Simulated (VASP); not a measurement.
## How biaxial strain in the (111) plane changes Ir

How do stress and energy of Ir follow biaxial strain in the (111) plane?

Calculated with VASP 6.6.1; r2SCAN; plane waves and PAW (Ir), in the first sound run; inputs show where later runs differ.

### 1. Starting point

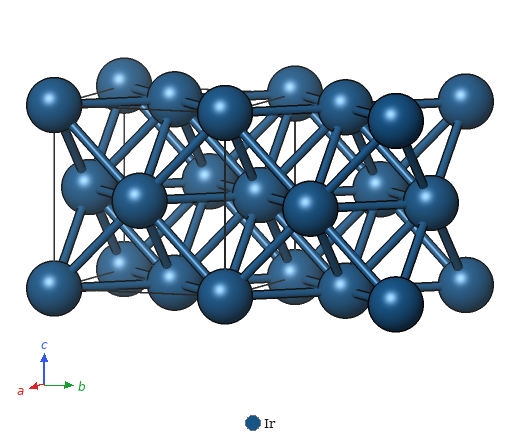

The cell as given, slightly off an axis (iridium blue). 1×2×1 cells are drawn. This picture shows the conventional cell, with its axes. Some periodic images of atoms are drawn too.

Structure file:

```
Ir
1.0
     0.00000    1.92000    1.92000
     1.92000    0.00000    1.92000
     1.92000    1.92000    0.00000
Ir
1
Direct
  0.00000 0.00000 0.00000
```

### 2. Relax the crystal, r2SCAN

The series starts from the cell that this level prefers, so that zero strain is near zero stress.

Level: r2SCAN; plane waves and PAW (Ir).

The input, INCAR:

```
SYSTEM = Ir
PREC = Accurate
ENCUT = 450
EDIFF = 1E-07
NELM = 120
ISMEAR = 1
SIGMA = 0.15
LREAL = .FALSE.
ALGO = Normal
METAGGA = R2SCAN
LASPH = .TRUE.
NBANDS = 10
LORBIT = 11
LWAVE = .FALSE.
LCHARG = .FALSE.
KPAR = 8
IBRION = 2
NSW = 40
ISIF = 3
EDIFFG = -0.005
POTIM = 0.4
```

The input, POSCAR:

```
Ir
1.0
    0.0000000000      1.9200000000      1.9200000000
    1.9200000000      0.0000000000      1.9200000000
    1.9200000000      1.9200000000      0.0000000000
Ir
1
Direct
    0.0000000000      0.0000000000      0.0000000000
```

The input, KPOINTS:

```
Automatic mesh
0
Gamma
26 26 26
0 0 0
```

PAW data sets: Ir (PBE family, release 64).

Run with:

```console
$ mpirun -np 8 vasp_std
```

Output:

```text
[banner, memory and clock lines left out]
running    8 mpi-ranks, on    1 nodes
[...]
|                                                                             |
|           W    W    AA    RRRRR   N    N  II  N    N   GGGG   !!!           |
|           W    W   A  A   R    R  NN   N  II  NN   N  G    G  !!!           |
|           W    W  A    A  R    R  N N  N  II  N N  N  G       !!!           |
|           W WW W  AAAAAA  RRRRR   N  N N  II  N  N N  G  GGG   !            |
|           WW  WW  A    A  R   R   N   NN  II  N   NN  G    G                |
|           W    W  A    A  R    R  N    N  II  N    N   GGGG   !!!           |
|                                                                             |
|     For optimal performance we recommend to set                             |
|       NCORE = 2 up to number-of-cores-per-socket                            |
|     NCORE specifies how many cores store one orbital (NPAR=cpu/NCORE).      |
|     This setting can greatly improve the performance of VASP for DFT.       |
[...]
2 F= -.52355403E+02 E0= -.52355559E+02  d E =0.115459E-01
 trial-energy change:    0.011546  1 .order    0.011046   -0.012473    0.034564
 step:   0.2531(harm=  0.2652)  dis= 0.00000  next Energy=   -52.368519 (dE=-0.157E-02)
[...]
N       E                     dE             d eps       ncg     rms          rms(c)
DAV:   1    -0.524026168496E+02   -0.47214E-01   -0.12806E+00 11170   0.161E+01    0.172E+00
DAV:   2    -0.523717207244E+02    0.30896E-01   -0.76234E-02 11270   0.323E+00    0.533E-01
DAV:   3    -0.523684868071E+02    0.32339E-02   -0.12359E-02 11808   0.124E+00    0.201E-01
DAV:   4    -0.523684659785E+02    0.20829E-04   -0.25465E-04 15380   0.114E-01    0.906E-02
DAV:   5    -0.523684855464E+02   -0.19568E-04   -0.70094E-05 13362   0.733E-02    0.808E-03
DAV:   6    -0.523684866956E+02   -0.11493E-05   -0.25132E-06 11884   0.128E-02    0.209E-03
DAV:   7    -0.523684861859E+02    0.50976E-06   -0.24090E-07 10136   0.478E-03    0.633E-04
DAV:   8    -0.523684864591E+02   -0.27324E-06   -0.11464E-08  5198   0.105E-03    0.355E-04
DAV:   9    -0.523684863707E+02    0.88438E-07   -0.19766E-09  5156   0.378E-04
   3 F= -.52368486E+02 E0= -.52368596E+02  d E =-.153732E-02
[...]
reached required accuracy - stopping structural energy minimisation
```

Wall time 1.8 min (8 MPI ranks of AMD EPYC 7R43, shared host); peak memory 1.3 GiB; 14 min of CPU time.

The logs omit lines about the potential files and the build; timing stands in the text.

From OUTCAR (step 2):

```text
  Total       -0.0011399     -0.0011399     -0.0011399      0.0000000     -0.0000000      0.0000000
  in kB       -0.1277787     -0.1277787     -0.1277787      0.0000000     -0.0000000      0.0000000
  external PRESSURE =      -0.1277787 kB  Pullay stress =       0.0000000 kB

 POSITION                                       TOTAL-FORCE (eV/Angst)
 -----------------------------------------------------------------------------------
      0.00000      0.00000      0.00000        -0.000000      0.000000      0.000000
 -----------------------------------------------------------------------------------
    total drift:                               -0.000000     -0.000000     -0.000000

  FREE ENERGIE OF THE ION-ELECTRON SYSTEM (eV)
  ---------------------------------------------------
  free  energy   TOTEN  =       -52.3684863707 eV

  energy  without entropy=      -52.3688159230  energy(sigma->0) =      -52.36859622

 reached required accuracy - stopping structural energy minimisation

[... 3 further parts left out ...]
[key lines of the parts left out:]
E-fermi :   9.9803
```

Numbers from this step:

```
energy(sigma→0) of the program : -52.3686 eV
stress, compression positive   : -0.01 along [111], -0.01 across it (mean), GPa
volume                         : 14.292 Å³
ionic steps                    : 3
```

### 3. Strain along the normal, r2SCAN

One member in full: the plane is strained by -0.5 %, and the strain along the normal is moved by secant steps until the normal stress is under 0.012 GPa or five steps are spent; the atoms relax at each step.

This step took 3 runs, each at a new trial strain with the atoms of the one before; the last is shown.

Level: r2SCAN; plane waves and PAW (Ir).

Edit INCAR of step 2 so:

```diff
@@ -15,7 +15,7 @@
 LCHARG = .FALSE.
-KPAR = 8
-IBRION = 2
-NSW = 40
-ISIF = 3
-EDIFFG = -0.005
-POTIM = 0.4
+KPAR = 2
+IBRION = 1
+NSW = 25
+ISIF = 2
+EDIFFG = -0.004
+POTIM = 0.3
```

The input, POSCAR:

```
Ir
1.0
    0.0097667450      1.9262916480      1.9262916480
    1.9262916480      0.0097667450      1.9262916480
    1.9262916480      1.9262916480      0.0097667450
Ir
1
Direct
    0.0000000000      0.0000000000      0.0000000000
```

KPOINTS is that of step 2.

Run with:

```console
$ mpirun -np 2 vasp_std
```

Output:

```text
[banner, memory and clock lines left out]
running    2 mpi-ranks, on    1 nodes
[...]
[... a notice as in an earlier step ...]

 LDA part: xc-table for (None), standard interpolation
 POSCAR, INCAR and KPOINTS ok, starting setup
[...]
entering main loop
       N       E                     dE             d eps       ncg     rms          rms(c)
DAV:   1     0.411718647347E+00    0.41172E+00   -0.41268E+03 33576   0.750E+02
DAV:   2    -0.538436271146E+02   -0.54255E+02   -0.51472E+02 33998   0.193E+02
DAV:   3    -0.546876512388E+02   -0.84402E+00   -0.84161E+00 38372   0.292E+01
DAV:   4    -0.546961811629E+02   -0.85299E-02   -0.85284E-02 37684   0.275E+00
[...]
DAV:  12    -0.523666199646E+02    0.21631E-05   -0.21521E-06 36774   0.178E-02    0.168E-03
DAV:  13    -0.523666201022E+02   -0.13761E-06   -0.11069E-07 29374   0.358E-03    0.142E-03
DAV:  14    -0.523666200726E+02    0.29569E-07   -0.55408E-09 17186   0.781E-04
   1 F= -.52366620E+02 E0= -.52366726E+02  d E =-.523666E+02
 BRION: g(F)=  0.195E-62 g(S)=  0.000E+00
 reached required accuracy - stopping structural energy minimisation
```

Run time: 8.3 min. Hardware: 2 MPI ranks; peak memory 0.54 GiB; 16 min of CPU time.

From OUTCAR (step 3):

```text
  Total        0.2554559      0.2554559      0.2554559     -0.1279678     -0.1279678     -0.1279678
  in kB       28.8500067     28.8500067     28.8500067    -14.4520961    -14.4520961    -14.4520961
  external PRESSURE =      28.8500067 kB  Pullay stress =       0.0000000 kB

 POSITION                                       TOTAL-FORCE (eV/Angst)
 -----------------------------------------------------------------------------------
      0.00000      0.00000      0.00000         0.000000      0.000000     -0.000000
 -----------------------------------------------------------------------------------
    total drift:                               -0.000000     -0.000000     -0.000000

  FREE ENERGIE OF THE ION-ELECTRON SYSTEM (eV)
  ---------------------------------------------------
  free  energy   TOTEN  =       -52.3666200726 eV

  energy  without entropy=      -52.3669387943  energy(sigma->0) =      -52.36672631

[... 1 part as in an earlier step ...]

[... 3 further parts left out ...]
[key lines of the parts left out:]
E-fermi :  10.1088
```

Read from the output:

| Quantity | Value |
| --- | --- |
| energy(sigma→0) of the program | -52.3667 eV |
| stress, compression positive | -0.01 along [111], 4.33 across it (mean), GPa |
| ionic steps | 1 |

### 4. The table

The other members went through these steps as far as the tables show, with the same cutoff and, step by step, the same mesh; 32 runs are not shown. The session took 10.0 core hours (wall time by ranks) on a shared machine.

| in-plane strain (%) | strain along the normal (%) | in-plane stress, tension positive (GPa) | energy above the unstrained row (meV/atom) |
| --- | --- | --- | --- |
| -2.000 | 1.051 | -19.211 | 32.657 |
| -1.500 | 0.786 | ? | ? |
| -1.000 | 0.523 | -8.971 | 7.861 |
| -0.500 | 0.261 | -4.330 | 1.948 |
| 0 | -0.002 | 0.010 | 0.000 |
| 0.500 | -0.260 | 4.077 | 1.788 |
| 1.000 | -0.517 | 7.885 | 7.090 |
| 1.500 | -0.771 | 11.453 | 15.700 |
| 2.000 | -1.021 | 14.789 | 27.446 |

### 5. Stress from the known rows

A least-squares parabola through the 8 rows shown, with e the strain in %: stress = − 0.5566 e² + 8.479 e + 0.01018 (GPa), r.m.s. residual 0.039 GPa.

For the withheld row, e = -1.5, the fit gives -13.960 GPa.

### 6. Prediction against calculation

The calculation gives -13.925 GPa, so the prediction is 0.035 GPa too low, within twice the residual of the fit.

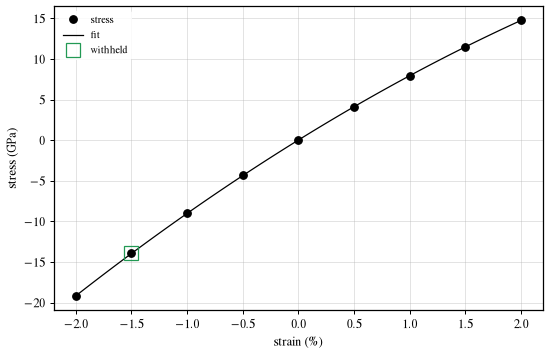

The rows, the fit and the withheld row.

Slopes at zero strain, from cubics through all rows: strain ratio -0.521, stress over strain 840 GPa.

### 7. Outcome

- error of the predicted stress: -0.035 GPa
- ratio of normal to in-plane strain: -0.521
- biaxial modulus: 840 GPa

In words: As a check, the curvature of the energy gives 836 GPa for the same modulus (energy per volume = M × strain²), 1 % from the slope of the stress. These are static values: temperature and zero-point motion are left out. In a metal the slopes also depend on mesh and smearing, which were held through the series.

[Lines on the potential files, build, host, timing and source positions are cut from VASP's logs without a mark.]

[Logs are printed without paths, hosts, clocks, repeated set-up lines and the standing remarks that a program may print on its own settings, such as how far it seeks lower states.]

[Hosts, paths, dates, database ids (printed as entryN), source tags and the programs' standing remarks are cut or masked in the printed files.]

[In band tables of VASP the shares of atoms and orbitals are scaled to a sum of 1 inside the atoms' spheres.]
